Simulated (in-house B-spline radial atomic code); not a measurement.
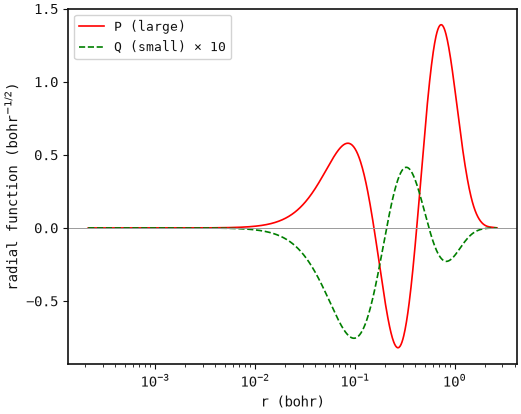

The neptunium ion Np²⁴⁺; electrons: [Xe] 4f14 5d1 (open shells shared over both j by 2j + 1). Method: Dirac-Hartree-Fock, average of configuration, Fermi nucleus, basis-set limit; computed with an in-house B-spline radial code.

The plot shows the large and small radial components of one occupied spinor.

Q: Which spinor (n, l, j) is it?

Answer: It is 5d5/2. The spinor has κ = −3: the large component has l = 2 and 2 radial nodes (r = 0.155 and 0.416 bohr), the small one has l = 3. The small component carries 0.10 % of the norm; ⟨r⟩ = 0.754 bohr and the eigenvalue is −614.7 eV. The nodes of P give n − l − 1 and its extent picks the shell; Q has as many nodes as P for κ < 0 and one more for κ > 0.

Timing: a run of the calculation behind this took 1.4 s of wall time on one thread (processor not recorded).
